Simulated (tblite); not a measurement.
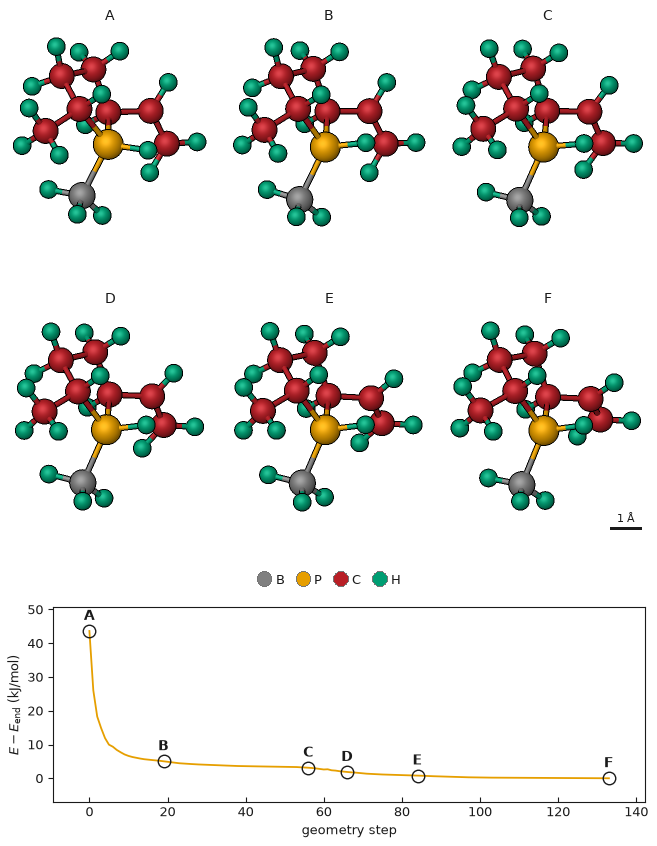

Frames of a relaxation of C7H16BP, marked on the history of the run. A ball-and-stick model, seen from a free direction.

Method: GFN2-xTB geometry optimisation, gas phase in tblite 0.8.0. 

> Describe the path.

Over 133 geometry steps the energy falls by 43.6 kJ/mol. The atom that moves furthest after the best rigid fit is an H atom (1.15 Å). By element the largest moves are H 1.15 Å, C 0.46 Å, B 0.25 Å, P 0.14 Å. Some distances before and after: C–P 1.804 → 1.870 Å, C–H 1.121 → 1.088 Å, C–C 1.511 → 1.490 Å, C–C 1.541 → 1.522 Å. Bond angles that change, for instance: C–P–H 111.7° → 99.7°, C–P–H 110.8° → 100.0°, B–P–H 111.4° → 120.6°. Among other motions, torsion angles change about C–C by about 40°. From step 0 to 19: an H atom moves most (0.25 Å), energy −38.6 kJ/mol. From step 19 to 56: an H atom moves most (0.27 Å), energy −1.90 kJ/mol. From step 56 to 66: an H atom moves most (0.31 Å), energy −1.28 kJ/mol. From step 66 to 84: an H atom moves most (0.28 Å), energy −1.04 kJ/mol. From step 84 to 133: an H atom moves most (0.29 Å), energy −0.81 kJ/mol.

```
step  E − E(0), kJ/mol
   0              0.00
   1            -17.58
   2            -25.34
   3            -28.76
   4            -31.73
   5            -33.67
   6            -34.28
   7            -35.23
   8            -35.93
   9            -36.57
  10            -37.00
  16            -38.22
  23            -39.18
  29            -39.58
  36            -39.91
  42            -40.09
  49            -40.19
  55            -40.43
  62            -41.26
  68            -41.94
  75            -42.51
  81            -42.70
  88            -43.02
  94            -43.25
 101            -43.42
 107            -43.48
 114            -43.54
 120            -43.57
 127            -43.60
 133            -43.63
```
